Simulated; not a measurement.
PH$_{3}$O: several calculations on one system

**1. Relaxation**

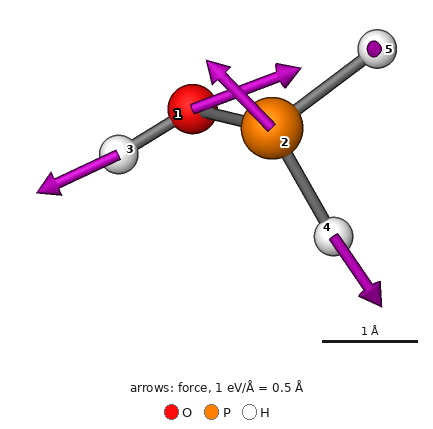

Starting geometry of PH3O with the computed forces as purple arrows. The picture is a ball-and-stick view, seen at a tilt.

The run was meant to prepare an end point of a later path (inversion) calculation, from a guessed geometry; whether the relaxed structure still is that end point isn't judged here.

These are results of RHF/def2-TZVP, not measurements. Settings: no spin polarisation; force threshold 0.015 eV/Å; at most 40 steps.

What follows when this structure is relaxed?

It isn't relaxed: the largest force vector, on O1, is 2.54 eV/Å. The final displacements have little in common with the starting forces (cosine between the two patterns 0.00). The atom that moves furthest after the best rigid fit is H3 (0.32 Å). By element the largest moves are H 0.32 Å, O 0.25 Å, P 0.08 Å. Near-neighbour distances that change, for instance: P2–H4 1.340 → 1.406 Å, O1–P2 1.662 → 1.628 Å, O1–H3 0.914 → 0.941 Å. Among the angles between lasting bonds that change: P2–O1–H3 110.2° → 112.2°. Among other motions, groups turn about O1–P2 by about 45°. After 5 accepted moves (7 points after the start) the energy has fallen by 0.182 eV. The largest force component goes from 2.3 to 0.0099 eV/Å. The line search rejected the trial steps at points 3, 6 of the run, counted from 0. Cost: 12 s on 1 thread of Intel(R) Xeon(R) Processor @ 2.50GHz (Skylake/Cascade Lake) (shared host), peak memory 0.13 GiB.

**2. Relaxation**

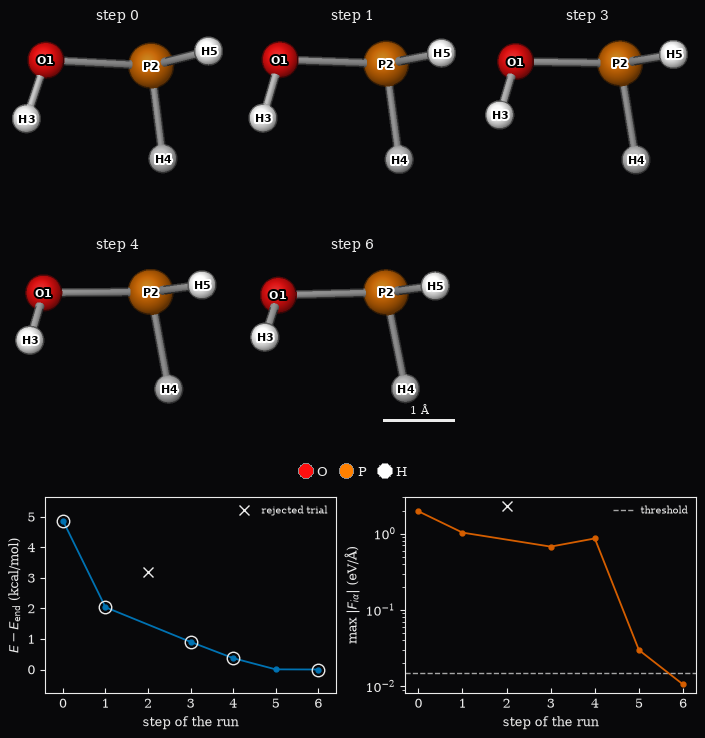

Frames of a relaxation of PH3O, marked on the history of the run. Style: ball-and-stick. Shown at a tilt.

The run was meant to prepare an end point of a later path (inversion) calculation, from a guessed geometry; whether the relaxed structure still is that end point isn't judged here.

These are results of RHF/def2-TZVP, not measurements.

Input
```yaml
crystal:
  periodic: [false, false, false]
  atoms:
    - { symbol: O, position_ang: [0.5471, -0.4305, 0.8114] }
    - { symbol: P, position_ang: [0.0948, 0.2845, -0.6186] }
    - { symbol: H, position_ang: [0.8646, -1.2728, 0.6557] }
    - { symbol: H, position_ang: [0.28796, -0.74293, -1.45716] }
    - { symbol: H, position_ang: [1.28477, 0.95169, -0.95907] }
basis:
  gaussian: { orbitals: def2-TZVP }
hamiltonian:
  xc: hf
relax:
  f_tol: 0.015
  max_steps: 40
```

Command:
```bash
dft run input.yaml --threads 1 --pin off --max-ram 2048MiB --backend cpu --events-out ev --progress --plain --runs-dir out
```

### Describe the path.

The atom that moves furthest after the best rigid fit is H3 (0.30 Å). Largest moves by element: H 0.30 Å, O 0.22 Å, P 0.03 Å. Some distances before and after: P2–H4 1.340 → 1.412 Å, O1–P2 1.662 → 1.622 Å, O1–H3 0.914 → 0.942 Å, P2–H5 1.406 → 1.412 Å. Among the angles between lasting bonds that change: P2–O1–H3 110.2° → 116.7°. Among other motions, groups turn about O1–P2 by about 45°. The energy falls by 4.88 kcal/mol in 5 accepted moves (6 points after the start). Largest force component: 2 eV/Å at the start, 0.011 eV/Å at the end. The line search rejected the trial step at point 2 of the run, counted from 0. From step 0 to 1: H3 moves most (0.08 Å), energy −2.84 kcal/mol. From step 1 to 3: H3 moves most (0.09 Å), energy −1.13 kcal/mol. From step 3 to 4: H3 moves most (0.10 Å), energy −0.53 kcal/mol. From step 4 to 6: H3 moves most (0.05 Å), energy −0.37 kcal/mol.

```
step  E − E(0), kcal/mol  largest force component, eV/Å      note
   0                0.00                         1.9626          
   1               -2.84                         1.0311          
   2               -1.68                         2.3224  rejected
   3               -3.97                         0.6759          
   4               -4.51                         0.8644          
   5               -4.87                         0.0299          
   6               -4.88                         0.0106
```

**3. Path**

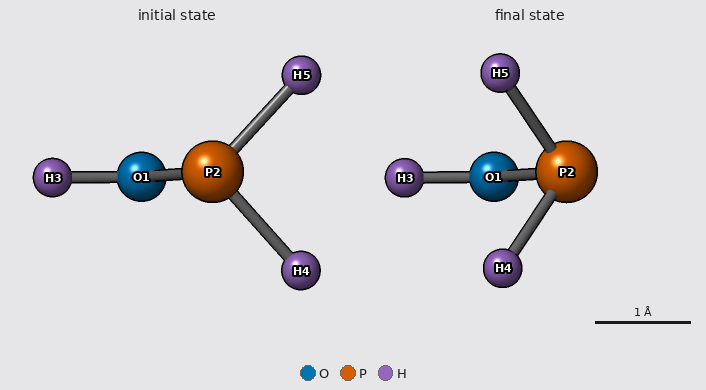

The two relaxed end points of a path for PH3O. A ball-and-stick model, seen at a tilt.

Theory: RHF/def2-TZVP.

The input:
```yaml
crystal:
  periodic: [false, false, false]
  atoms:
    - { symbol: O, position_ang: [0.34591, -0.571412, 0.773876] }
    - { symbol: P, position_ang: [0.066989, 0.20939, -0.627696] }
    - { symbol: H, position_ang: [1.117758, -1.107969, 0.734458] }
    - { symbol: H, position_ang: [-1.293823, -0.100842, -0.797772] }
    - { symbol: H, position_ang: [-0.186933, 1.497133, -0.124266] }
basis:
  gaussian: { orbitals: def2-TZVP }
hamiltonian:
  xc: hf
neb:
  order_check: false
  images: 5
  f_tol: 0.03
  max_iterations: 60
  initial_path: idpp
  final_atoms:
    - { symbol: O, position_ang: [0.34907736, -0.62731402, 0.88645993] }
    - { symbol: P, position_ang: [-0.68221603, 0.39573441, 0.16473057] }
    - { symbol: H, position_ang: [1.08131165, -0.92234151, 0.37239636] }
    - { symbol: H, position_ang: [-0.90539166, -0.25691724, -1.06725073] }
    - { symbol: H, position_ang: [0.20711968, 1.33713835, -0.39773614] }
```

Command:
```bash
dft run input.yaml --threads 1 --pin off --max-ram 2048MiB --backend cpu --events-out ev --progress --plain --runs-dir out
```

> Predict the minimum-energy path and its barrier.

The highest point, image 3, lies 208.5 kJ/mol above the start and 209.9 kJ/mol above the end; the end is at −1.4 kJ/mol relative to the start. The motion is an umbrella inversion at P2. No bond forms or breaks between the ends. Among the angles between lasting bonds that change up to the highest image: H4–P2–H5 94.0° → 125.3°, O1–P2–H4 99.4° → 117.3°. The band converged in 13 iterations. The largest component of the band force went from 1.9 to 0.023 eV/Å. The climbing image converged on the top of the path. Its vibrational analysis gives one imaginary mode (1377i cm⁻¹), as a transition state must have.

Energies of the converged images:

| image | path (Å) | E (kJ/mol) |
| --- | --- | --- |
| 0 | 0.00 | 0.0 |
| 1 | 0.26 | 29.7 |
| 2 | 0.52 | 128.9 |
| 3 | 0.79 | 208.5 |
| 4 | 1.07 | 117.9 |
| 5 | 1.35 | 20.4 |
| 6 | 1.63 | -1.4 |

The geometry at the top of the path:

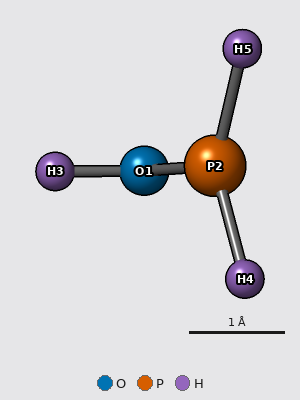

The run took 88 s on 1 thread of Intel(R) Xeon(R) Processor @ 2.50GHz (Skylake/Cascade Lake), on a shared host, peak memory 0.13 GiB.
